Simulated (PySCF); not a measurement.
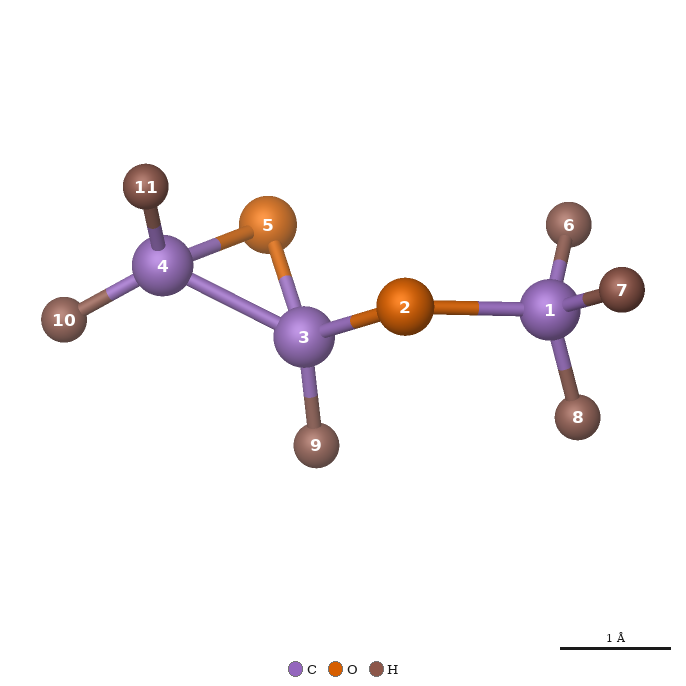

The view is orthographic, and the bar gives the scale. The computed structure is the end point of a PBE0-D3(BJ)/def2-SVP optimisation. No frequency run is at hand to confirm it as a minimum.

Reconstruct the coordinates (Å) as seen: x to the right, y up, z towards the viewer, origin at the mean of the atomic positions.

```xyz
11
C3H6O2
C    1.72  -0.07   0.32
O    0.39  -0.04   0.79
C   -0.53  -0.32  -0.17
C   -1.83   0.34  -0.09
O   -0.86   0.71  -1.07
H    1.89   0.71  -0.44
H    2.38   0.12   1.18
H    1.97  -1.05  -0.12
H   -0.42  -1.31  -0.64
H   -2.73  -0.16  -0.47
H   -1.98   1.06   0.72
```

The PBE0-D3(BJ)/def2-SVP geometry optimisation behind this (11 atoms in its input) took 14 s on one thread (processor not recorded).
